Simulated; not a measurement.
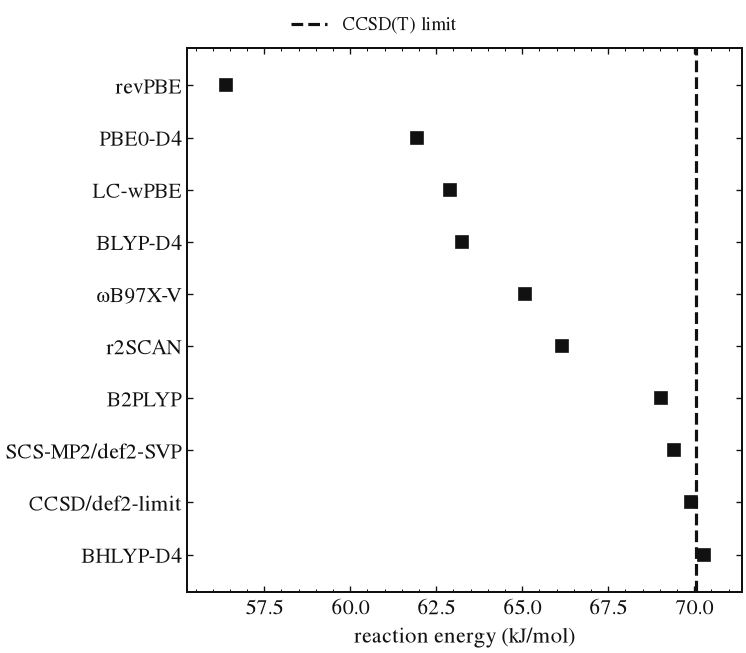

Electronic reaction energy of SiNH₄SeBr (N[SiH]([SeH])Br) + SiH₄ ([SiH4]) → Si₂NH₆Br (N[SiH]([SiH3])Br) + H₂Se ([SeH2]) (SMILES in brackets) at several levels (functionals in def2-TZVPP unless a basis is named), isolated molecules at PBE0-D4 triple-zeta geometries, minima by their frequencies, no zero-point or thermal terms. The line is frozen-core CCSD(T) at the basis limit (MP2 extrapolated from triple and quadruple zeta, plus CCSD(T) less MP2 in a smaller set). B2PLYP holds a correlation term that converges slowly with the basis, so part of the distance to the limit is basis error. No dispersion term is added to revPBE, LC-wPBE, r2SCAN and B2PLYP. The distance of SCS-MP2/def2-SVP to the limit includes basis error.

> What do zero-point energy and temperature add?

Zero-point change −3.2 kJ/mol; at 298.15 K and 1 bar the CCSD(T) limit plus thermal terms gives an enthalpy of reaction of 68.2 and a free energy of 61.8 kJ/mol (harmonic PBE0-D4 modes, ideal gas).

> Give the values.

| level | kJ/mol | less CCSD(T) limit |
| --- | --- | --- |
| revPBE | 56.4 | −13.7 |
| PBE0-D4 | 61.9 | −8.1 |
| LC-wPBE | 62.9 | −7.1 |
| BLYP-D4 | 63.3 | −6.8 |
| ωB97X-V | 65.1 | −5.0 |
| r2SCAN | 66.1 | −3.9 |
| B2PLYP | 69.0 | −1.0 |
| SCS-MP2/def2-SVP | 69.4 | −0.6 |
| CCSD/def2-limit | 69.9 | −0.1 |
| BHLYP-D4 | 70.3 | 0.2 |
| CCSD(T) limit | 70.0 | 0.0 |

Note: no scalar relativity up to krypton; outer-core shells are correlated without core-valence functions, which makes the correlated values less sure.
